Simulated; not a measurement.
**Simulated STM of puckered SnTe, 2 layers, AB**

What would an STM show on puckered SnTe, 2 layers, AB at several biases?

Calculated with an electronic-structure code; plane-wave DFT, r2SCAN-D4, built-in PAW, in the first sound run; inputs show where later runs differ.

### 1. The structure

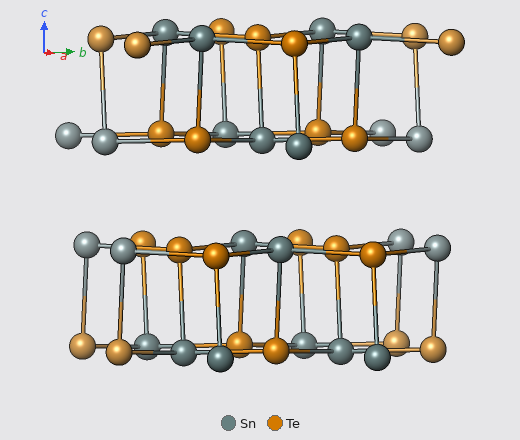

The starting structure, seen from the side, with the c axis up (tin teal, tellurium orange). 2×1×1 cells are drawn. Some periodic images of atoms are drawn too.

The cell holds 8 atoms: 4 Sn and 4 Te. Its edges and angles: a = 4.570 Å, b = 4.550 Å, c = 48.962 Å, α = 90.0°, β = 90.0°, γ = 90.0°. Vacuum lies along c.

### 2. Relaxing the slab

The starting cell is a guess, so the in-plane lattice and the atoms are relaxed first, with the slab cut off from its images along the normal.

The input, input.yaml:

```yaml
crystal:
  lattice:
    - [4.57, 0.0, 0.0]
    - [0.0, 4.55, 0.0]
    - [0.0, 0.0, 48.9616000003]
  atoms:
    - { symbol: Sn, position: [0.06, 0.0, 0.4084833829] }
    - { symbol: Te, position: [0.44, 0.5, 0.4105257998] }
    - { symbol: Te, position: [0.94, 0.0, 0.4673213294] }
    - { symbol: Sn, position: [0.56, 0.5, 0.4693637463] }
    - { symbol: Sn, position: [0.06, 0.5, 0.5306362537] }
    - { symbol: Te, position: [0.44, 0.0, 0.5326786706] }
    - { symbol: Te, position: [0.94, 0.5, 0.5894742002] }
    - { symbol: Sn, position: [0.56, 0.0, 0.5915166171] }
  periodic: [true, true, false]
kpoints:
  mp_grid: { grid: [6, 6, 1] }
hamiltonian:
  xc: r2scan
  dispersion: d4
scf:
  occupations: { method: fermi_dirac, width: 0.05 }
  convergence: { dr2_threshold: 1.0e-09 }
relax:
  f_tol: 0.015
  max_steps: 90
  cell: {}
output:
  write_potential: true
  write_density: true
  volumetric_format: npy
```

Run with:

```
$ dft run input.yaml --threads 4 --pin off --max-ram 6144MiB --backend cpu --events-out ev --progress --plain --runs-dir out
```

Numbers of over 12 decimals in the logs are rounded to 6 here.

Log:

```text
Warning: relax.cell: scf.convergence.dr2_threshold = 1e-9 eV is looser than the 2.225051285e-10 eV advised for a relaxation that steers and ends on the stress (1e-10 eV for each atom of the cell: 8, times the square of relax.cell.stress_2d_tol = 0.05 N/m over 19.0 Å (the atoms' height at the walk's start and 5 Å past either face), 2.637e-2 GPa, over a crystal's default 0.05). What an SCF threshold leaves in a stress goes as its square root, and in the free energy as the threshold itself, and one threshold admits the most on a small cell: [figures from the program's tests cut] Set scf.convergence.dr2_threshold to 2.225051285e-10 eV or tighter. [rest of the remark cut]
Engine: dft, aarch64-unknown-linux-gnu
Pseudopotentials: kind: paw
Pseudopotential: Sn, paw, valence charge 14, recommended cutoff 500 eV (meta_gga), Sn.paw
Pseudopotential: Te, paw, valence charge 16, recommended cutoff 500 eV (meta_gga), Te.paw
Functional definition: r2SCAN
  parameter k0 = 0.174
  parameter k1 = 0.065
  parameter a1 = 4.9479
  exchange = r2scan_x(k0 = k0, k1 = k1, a1 = a1)
  correlation = r2scan_c
Crystal: 8 atoms, lattice volume = 1018.083 Å³
Basis set: ecut = 500 eV, 25927 PW (Γ), exchange–correlation on 144×144×1440 points (64 copies of the dense FFT grid, shifted against one another)
Bands: 72, of which v1, the nominal top of the filled ones, is band 60 counted from 1 (59 counted from 0)
Symmetry: 4 space group operations
Space group: Pmc21 (ITA 26), of the structure as read, at distance tolerance 1.0e-4 Å
k-points: 16 of 36 (time reversal used)
Non-local potential: Sn, projectors of the file, l = 0: 2, l = 1: 2, l = 2: 2, l = 3: 2
Non-local potential: Te, projectors of the file, l = 0: 2, l = 1: 2, l = 2: 2, l = 3: 2
PAW form: soft (Blöchl's): semilocal exchange-correlation on the pseudo side does not see the compensation charge
PAW frozen core: Sn, regenerated for the run's functional (the file was generated under x = pbe(κ = 0.804, μ = 0.219515), c = pbe(β = 0.066725))
PAW frozen core: Te, regenerated for the run's functional (the file was generated under x = pbe(κ = 0.804, μ = 0.219515), c = pbe(β = 0.066725))
PAW one-centre angular grid: Sn, 590 points (default); XC on 249 of its mesh's 2787 points in the sphere
PAW one-centre angular grid: Te, 590 points (default); XC on 160 Gauss nodes
Initial density: superposition of atomic densities (neutral atoms: chi_scale 0, normalization atom), corrected by the library's trained network
Initial wavefunctions: pseudopotential atomic-orbital guess
Functional: x = r2scan, c = r2scan; τ floored in thin density (d = 2e-4 eV/Å³)
SCF iter   1: F=—  HF=-52136.011560 eV  |F-HF|=—  |Δ(HF+E_count)|=         —  Δρ=2.17e-3  dr2=7.91e-2  dr2_τ=9.44e-3  ethr=1.77e-3  ⟨swp⟩=14.9  Hψ=6881  notcnv=0  defer=21
preconditioner: auto → Resta (q_TF=auto, 1.910 Å⁻¹)  ε∞=1.8  [insulator: Δε(μ)=1.111 eV  Ē_g=8.366 eV  σ=0.050 eV  W_gap=1.00  n_scr=112 (ndim 8)  ℏωp=7.4 eV  f_vac=0.730  D(μ)=0.00/eV (n_scr^D=0)  ε∞_Penn≈1.8  vacuum switching on, ρ_ref=5.1e-3 e/Å³]
SCF iter   2: F=—  HF=-52136.072526 eV  |F-HF|=—  |Δ(HF+E_count)|=   6.10e-2  Δρ=1.20e-3  dr2=9.53e-2  dr2_τ=3.57e-4  ethr=6.59e-5  ⟨swp⟩=5.1  Hψ=3135  notcnv=0  defer=71
SCF iter   3: F=—  HF=-52136.067407 eV  |F-HF|=—  |Δ(HF+E_count)|=   5.12e-3  Δρ=8.16e-4  dr2=3.00e-2  dr2_τ=1.24e-4  ethr=6.59e-5  ⟨swp⟩=3.7  Hψ=1519  notcnv=0  defer=71
SCF iter   4: F=—  HF=-52136.066828 eV  |F-HF|=—  |Δ(HF+E_count)|=   5.79e-4  Δρ=4.19e-4  dr2=4.51e-3  dr2_τ=2.66e-5  ethr=2.50e-5  ⟨swp⟩=2.7  Hψ=1335  notcnv=0  defer=71
SCF iter   5: F=—  HF=-52136.067025 eV  |F-HF|=—  |Δ(HF+E_count)|=   1.97e-4  Δρ=1.21e-4  dr2=2.75e-4  dr2_τ=2.16e-6  ethr=3.76e-6  ⟨swp⟩=3.2  Hψ=1702  notcnv=0  defer=71
SCF iter   6: F=—  HF=-52136.067087 eV  |F-HF|=—  |Δ(HF+E_count)|=   6.21e-5  Δρ=2.56e-5  dr2=1.05e-5  dr2_τ=2.38e-7  ethr=2.29e-7  ⟨swp⟩=3.1  Hψ=1962  notcnv=0  defer=71
SCF iter   7: F=—  HF=-52136.067120 eV  |F-HF|=—  |Δ(HF+E_count)|=   3.29e-5  Δρ=9.45e-6  dr2=1.03e-6  dr2_τ=3.01e-8  ethr=8.73e-9  ⟨swp⟩=3.1  Hψ=2262  notcnv=0  defer=71
SCF iter   8: F=—  HF=-52136.067120 eV  |F-HF|=—  |Δ(HF+E_count)|=   6.57e-7  Δρ=2.71e-6  dr2=1.45e-7  dr2_τ=5.99e-9  ethr=8.60e-10  ⟨swp⟩=3.4  Hψ=2598  notcnv=0  defer=71
SCF iter   9: F=—  HF=-52136.067121 eV  |F-HF|=—  |Δ(HF+E_count)|=   1.06e-7  Δρ=9.33e-7  dr2=1.18e-8  dr2_τ=2.62e-10  ethr=1.21e-10  ⟨swp⟩=3.8  Hψ=2643  notcnv=0  defer=71
SCF iter  10: F=—  HF=-52136.067121 eV  |F-HF|=—  |Δ(HF+E_count)|=   3.61e-8  Δρ=3.37e-7  dr2=1.58e-9  dr2_τ=7.81e-11  ethr=9.84e-12  ⟨swp⟩=3.1  Hψ=2204  notcnv=0  defer=71
SCF iter  11: F=-52136.067121 eV  HF=-52136.067121 eV  |F-HF|=1.53e-10  |Δ(HF+E_count)|=   1.23e-9  Δρ=1.00e-7  dr2=5.67e-10  dr2_τ=5.43e-12  ethr=1.00e-12  ⟨swp⟩=11.8  Hψ=7965  notcnv=0
SCF 1 converged in 11 iterations: F = -52136.067121 eV  dr2 = 5.67e-10
  greatest PAW one-centre occupation: 0.997 electrons in one spin orbital (limit 2), on the Te atom at site 2 (counted from 0), in its partial waves of l = 2
relax step   1: F+E_penalty+E_count = -52136.06712059 eV  Δ(F+E_penalty+E_count) = +0.000e0 eV  max|allowed force component| = 9.191e-1 eV/Å  Δτ_max = 0.0000 Å  P = +5.307 N/m  Ω = 1018.083 Å³  fix = [c, alpha, beta]  reactions: c +0.000 N/m  (11 SCF iters, accepted)
Crystal: 8 atoms, lattice volume = 1043.624 Å³
Basis set: ecut = 500 eV, 26523 PW (Γ), exchange–correlation on 144×144×1440 points (64 copies of the dense FFT grid, shifted against one another)
Initial density: handed on by an earlier stage of this run
Initial wavefunctions: those handed on with the density
iter 1 solved again at ethr=1.99e-4 eV; its pass at ethr=3.10e-3 eV (dr2=2.38e-1 eV) is discarded
SCF iter   1: F=—  HF=-52134.863200 eV  |F-HF|=—  |Δ(HF+E_count)|=         —  Δρ=3.94e-3  dr2=2.39e-1  dr2_τ=2.15e0  ethr=1.99e-4  ⟨swp⟩=4.2  Hψ=7887  notcnv=0  defer=1
preconditioner: auto → Resta (q_TF=auto, 1.903 Å⁻¹)  ε∞=1.8  [insulator: Δε(μ)=0.968 eV  Ē_g=8.018 eV  σ=0.050 eV  W_gap=1.00  n_scr=112 (ndim 8)  ℏωp=7.3 eV  f_vac=0.726  D(μ)=0.00/eV (n_scr^D=0)  ε∞_Penn≈1.8  vacuum switching on, ρ_ref=4.7e-3 e/Å³]
SCF iter   2: F=—  HF=-52136.496868 eV  |F-HF|=—  |Δ(HF+E_count)|=    1.63e0  Δρ=2.56e-3  dr2=1.93e-1  dr2_τ=1.41e-3  ethr=1.99e-4  ⟨swp⟩=6.5  Hψ=3460  notcnv=0
SCF iter   3: F=—  HF=-52136.488822 eV  |F-HF|=—  |Δ(HF+E_count)|=   8.05e-3  Δρ=1.81e-3  dr2=1.08e-1  dr2_τ=4.11e-4  ethr=1.61e-4  ⟨swp⟩=4.8  Hψ=2066  notcnv=0  defer=33
[...]
relax step   5: F+E_penalty+E_count = -52136.53036123 eV  Δ(F+E_penalty+E_count) = -9.567e-3 eV  max|allowed force component| = 4.241e-2 eV/Å  Δτ_max = 0.0468 Å  P = -0.340 N/m  Ω = 1045.266 Å³  energy of the carried Pulay correction = -4.988e-4 eV  fix = [c, alpha, beta]  reactions: c +0.000 N/m  (11 SCF iters, accepted)
[...]
relax step   6: F+E_penalty+E_count = -52136.53247262 eV  Δ(F+E_penalty+E_count) = -2.111e-3 eV  max|allowed force component| = 6.114e-3 eV/Å  Δτ_max = 0.0264 Å  P = -0.042 N/m  Ω = 1040.574 Å³  energy of the carried Pulay correction = -4.137e-4 eV  fix = [c, alpha, beta]  reactions: c +0.000 N/m  (10 SCF iters, accepted)
Initial wavefunctions: pseudopotential atomic-orbital guess (no wavefunctions were taken with the density)
iter 1 solved again at ethr=1.39e-6 eV; its pass at ethr=3.10e-3 eV (dr2=1.67e-3 eV) is discarded
SCF iter   1: F=—  HF=-52136.532706 eV  |F-HF|=—  |Δ(HF+E_count)|=         —  Δρ=2.26e-5  dr2=3.80e-7  dr2_τ=1.75e-6  ethr=1.39e-6  ⟨swp⟩=5.1  Hψ=10488  notcnv=0
eigensolver tolerance schedule: the retry pair's looser diagonalisation over-reported the residual by 4397.65 of it (diagonalisation noise at an unbounded share of the residual, at the tolerance the schedule requests for it); recorded, not acted on — ethr = c·dr2/N_el stays at c = 1.0e-1
preconditioner: auto → Resta (q_TF=auto, 1.903 Å⁻¹)  ε∞=1.8  [insulator: Δε(μ)=1.149 eV  Ē_g=8.100 eV  σ=0.050 eV  W_gap=1.00  n_scr=108 (ndim 8)  ℏωp=7.3 eV  f_vac=0.726  D(μ)=0.00/eV (n_scr^D=0)  ε∞_Penn≈1.8  vacuum switching on, ρ_ref=4.8e-3 e/Å³]
SCF iter   2: F=—  HF=-52136.533026 eV  |F-HF|=—  |Δ(HF+E_count)|=   3.20e-4  Δρ=1.14e-5  dr2=1.36e-7  dr2_τ=2.49e-7  ethr=3.17e-10  ⟨swp⟩=6.1  Hψ=4299  notcnv=0
SCF iter   3: F=—  HF=-52136.533099 eV  |F-HF|=—  |Δ(HF+E_count)|=   7.29e-5  Δρ=5.19e-6  dr2=2.02e-8  dr2_τ=4.71e-8  ethr=1.14e-10  ⟨swp⟩=3.9  Hψ=2272  notcnv=0
SCF iter   4: F=—  HF=-52136.533126 eV  |F-HF|=—  |Δ(HF+E_count)|=   2.69e-5  Δρ=8.59e-7  dr2=9.65e-9  dr2_τ=1.08e-9  ethr=1.69e-11  ⟨swp⟩=4.0  Hψ=2531  notcnv=0
SCF iter   5: F=—  HF=-52136.533126 eV  |F-HF|=—  |Δ(HF+E_count)|=   1.45e-7  Δρ=3.90e-7  dr2=1.26e-8  dr2_τ=1.64e-10  ethr=8.04e-12  ⟨swp⟩=3.8  Hψ=2156  notcnv=0
SCF iter   6: F=—  HF=-52136.533126 eV  |F-HF|=—  |Δ(HF+E_count)|=   1.29e-8  Δρ=1.79e-7  dr2=1.95e-9  dr2_τ=2.00e-11  ethr=8.04e-12  ⟨swp⟩=1.9  Hψ=1381  notcnv=0
iter 7 met the thresholds in force, and the SCF goes on: an eigenvalue changes by 1.42 meV, over its tolerance of 1.08 meV (output.eigenvalues, Limitations)
SCF iter   7: F=-52136.533126 eV  HF=-52136.533126 eV  |F-HF|=3.20e-10  |Δ(HF+E_count)|=  5.24e-10  Δρ=4.77e-8  dr2=1.44e-10  dr2_τ=8.42e-13  ethr=1.00e-12  ⟨swp⟩=16.7  Hψ=8434  notcnv=0
SCF iter   8: F=-52136.533126 eV  HF=-52136.533126 eV  |F-HF|=5.82e-11  |Δ(HF+E_count)|=  2.04e-10  Δρ=1.06e-8  dr2=3.79e-12  dr2_τ=4.81e-14  ethr=1.00e-12  ⟨swp⟩=7.5  Hψ=5875  notcnv=0
SCF 7 converged in 8 iterations: F = -52136.533126 eV  dr2 = 3.79e-12
relax step   7: F+E_penalty+E_count = -52136.53312617 eV  Δ(F+E_penalty+E_count) = -6.535e-4 eV  max|allowed force component| = 6.078e-3 eV/Å  Δτ_max = 0.0000 Å  P = -0.039 N/m  Ω = 1040.574 Å³  fix = [c, alpha, beta]  reactions: c +0.000 N/m  stress off target by 4.29e-2 N/m on what of the cell is left free  SCF on the basis re-selected at this cell (its energy is not comparable with the rows above)  (8 SCF iters)
basis re-selected at this cell: Δ(F+E_penalty+E_count) = -6.535e-4 eV, ΔP = +0.003 N/m vs the last step (what re-selecting the basis moved, of the pressure what is left beyond the Pulay correction that the steps carried, after the strain that the cell walked since its last selection, with what the two solves' SCF thresholds leave and, on support functions, any second-order correction that the steps lacked; it is no m [...]
WARN: The output density's exchange-correlation potential varies sharply where the density is thin. Do not read a vacuum level from v_tot or v_xc, or from such a field of the output density. On a cell that repeats whose density bears no net charge and no dipole along the vacuum's axis use v_es (v_loc + v_h of the components); under efield.dipole_correction with no amplitude use v_es + v_field, which holds any externa [...]
SCF converged after 8 iterations
an eigenvalue changed by more than its tolerance at an iteration that met the thresholds in force, so the SCF went on 1 time: the last check found none over its tolerance
Free energy (F): -52136.533126 eV
Harris-Foulkes:  -52136.533126 eV  (|F-HF|=5.82e-11)
Internal energy: -52136.533124 eV  (E = F + TS)
E sigma→0 (E₀):  -52136.533125 eV
Entropy (-TS):   -0.000002 eV (-0.000 meV/atom)
Fermi energy:    -3.950349 eV
--- Per-component energies (eV) ---
  E_band       = -3111.939990
  E_kinetic    = 1460.046138
  E_local      = -514588.144414  (includes V_loc(G=0)·N_el)
  E_nonlocal   = -1374.033444
  E_hartree    = 257601.980110
  E_xc         = -1960.877230
  E_vxc        = -865.003530  (∫ρ·V_xc dr)
  E_paw        = -35371.209592  (= ΣΔE_a)
  E_vpaw       = -3002.755778  (= ΣTr[D̂ρ^β])
  E_aug_tail   = -0.000157  (compensation charges beyond the density's cutoff)
  E_vtau       = 53.989875  (kinetic-family band-sum trace: ∫τ·v_τ [+ j·A + Jᵃ·Aᵃ] dr)
  E_ewald      = 242092.574985
  E_disp       = -0.950222  (pairwise vdW)
  E_core_change = 4.080701  (= ΣΔE_core)
  E_smearing   = -0.000002  (= −TS)
  E_closure    = 0.000000  (closes the sum)
  Σ components = -52136.533126   (vs F -52136.533126, Δ=0.00e0)
--- Forces (eV/Å), atoms counted from 1 ---
  atom   1  Sn    -0.00606353     0.00000000     0.00075032
  atom   2  Te     0.00607786     0.00000000    -0.00102960
  atom   3  Te    -0.00125313     0.00000000     0.00605876
  atom   4  Sn     0.00123884     0.00000000    -0.00180254
  atom   5  Sn     0.00123884     0.00000000     0.00180254
  atom   6  Te    -0.00125313     0.00000000    -0.00605876
  atom   7  Te     0.00607786     0.00000000     0.00102960
  atom   8  Sn    -0.00606353     0.00000000    -0.00075032
  max |Σ_I F_I| component: 9.74e-8 eV/Å
--- 2D stress c σ (N/m, compression-positive) ---
       -0.035388       0.000000       0.000000
        0.000000      -0.042929       0.000000
        0.000000       0.000000       0.000000
  P = ½ c Tr σ = -0.0392 N/m
--- Band table (eV; the first three rows and the last of 16) ---
  k-point 0: bands = [... 56 lower, -6.1983, -6.0515, -5.0493, -5.0410, -3.3620, -2.0441, -1.7136, -1.6734, ... 8 higher]
  k-point 1: bands = [... 56 lower, -5.7849, -5.7638, -5.0972, -5.0553, -3.3519, -2.1029, -1.8317, -1.7798, ... 8 higher]
  k-point 2: bands = [... 56 lower, -5.5683, -5.4899, -5.0671, -4.9514, -3.2315, -3.0679, -2.9949, -2.7756, ... 8 higher]
  k-point 15: bands = [... 56 lower, -6.1564, -6.1564, -6.1506, -6.1506, -1.7361, -1.7361, -1.6022, -1.6022, ... 8 higher]
  the weakly bound empty levels are not read free of the cell's end (no_gap_told)
--- Relaxed structure (6 steps of the walk, 5 accepted, 1 SCFs on fresh bases) ---
  F+E_penalty+E_count = -52136.53312617 eV   max|allowed force component| = 6.078e-3 eV/Å   (the final SCF, on the basis selected at the relaxed cell)
  cell:  # Å, volume = 1040.5744 Å³
    - [4.763343, 0.0, 0.0]
    - [0.0, 4.461755, 0.0]
    - [0.0, 0.0, 48.9616000003]
  atoms:
    - { symbol: Sn, position: [0.037527, 0, 0.406602] }
    - { symbol: Te, position: [0.462405, 0.5, 0.407071] }
    - { symbol: Te, position: [0.962281, 0, 0.465447] }
    - { symbol: Sn, position: [0.537787, 0.5, 0.466303] }
    - { symbol: Sn, position: [0.037787, 0.5, 0.533697] }
    - { symbol: Te, position: [0.462281, 0, 0.534553] }
    - { symbol: Te, position: [0.962405, 0.5, 0.592929] }
    - { symbol: Sn, position: [0.537527, 0, 0.593398] }
```

Elapsed: 8.4 min, on 4 threads of Arm Neoverse V2, shared host; peak memory 4.1 GiB; 33 min of CPU time.

Step by step:

```
step  energy less that of the first step (eV)  largest force component (eV/Å)  volume (Å³)
   1                                   0.0000                          0.9191      1018.08
   2                                  -0.4223                          0.2056      1043.62
   3                                  -0.4537                          0.0796      1027.11
   4                                  -0.4439                          0.0776      1055.39
   5                                  -0.4632                          0.0424      1045.27
   6                                  -0.4654                          0.0061      1040.57
  7*                                  -0.4660                          0.0061      1040.57
```

Relaxation steps marked * repeat the geometry before them on a plane-wave basis chosen anew for their cell, so energy and pressure can jump there. Relaxation step 4 was tried and not accepted.

Forces are held to the 4 operations that the run works with; a distortion that breaks them can't arise in this run.

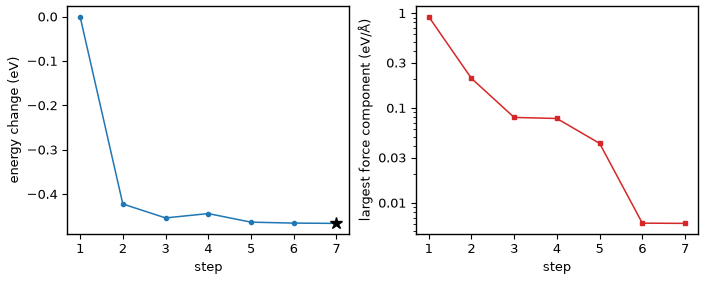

Energy and largest force along the relaxation. Stars mark steps on a basis chosen anew.

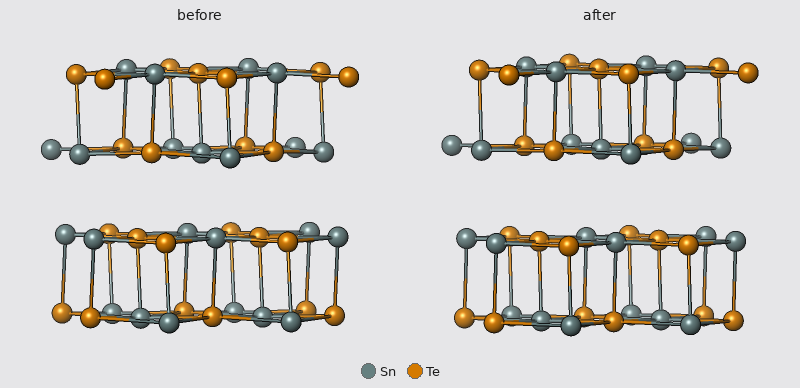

The structure before and after the relaxation, drawn at the same scale.

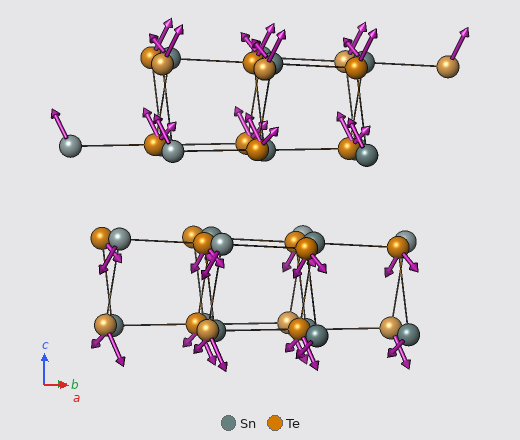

Displacements in the relaxation, exaggerated, measured against the changing cell; the longest in the cell stands for 0.20 Å. 2×1×1 cells are drawn. Some periodic images of atoms are drawn too.

```
cell as run  before  after  change
      a (Å)   4.570  4.763  +4.2 %
      b (Å)   4.550  4.462  -1.9 %
```

The atoms that moved most (Å, along periodic axes as changes of fractional coordinates times the final cell, across vacuum about the mean position):

```
atom      dx     dy      dz  length
 Te2   0.107  0.000  -0.169   0.200
 Te7   0.107  0.000   0.169   0.200
 Sn5  -0.106  0.000   0.150   0.183
 Sn4  -0.106  0.000  -0.150   0.183
 Sn8  -0.107  0.000   0.092   0.141
 Sn1  -0.107  0.000  -0.092   0.141
 Te3   0.106  0.000  -0.092   0.140
 Te6   0.106  0.000   0.092   0.140
```

The lattice constant a goes from 4.570 to 4.763 Å.

(Part 1 of 3 ends here.)

[Logs are printed without paths, hosts, clocks, repeated set-up lines and the standing remarks that a program may print on its own settings, such as how far it seeks lower states.]

[Hosts, paths, dates, database ids (printed as entryN), source tags and the programs' standing remarks are cut or masked in the printed files.]
